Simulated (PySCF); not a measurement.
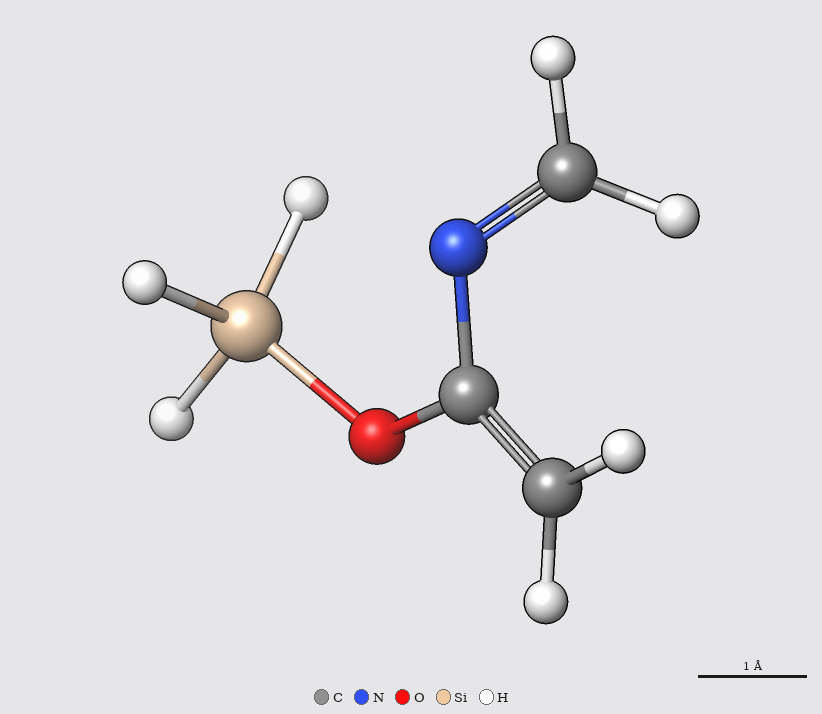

Figure made from data computed with PySCF.

Rendered structure (ball-and-stick style). Double and triple bonds are drawn as two and three sticks.

Description:

The molecule is C₃H₇NOSi. SMILES: `C=NC(=C)O[SiH3]`. It has no ring. Among its groups: alkene, imine, Si–H bond, Si–O bond. This geometry has C1 symmetry. Coordination: 3 C trigonal planar; 1 N bent; 1 O bent; 1 Si tetrahedral.

Cost: the PBE0-D3(BJ)/def2-SVP geometry optimisation behind this (13 atoms in its input) took 74 s on one thread of Arm Neoverse N1, with a peak memory of 0.52 GiB. The host was shared with other jobs, which can slow a run.
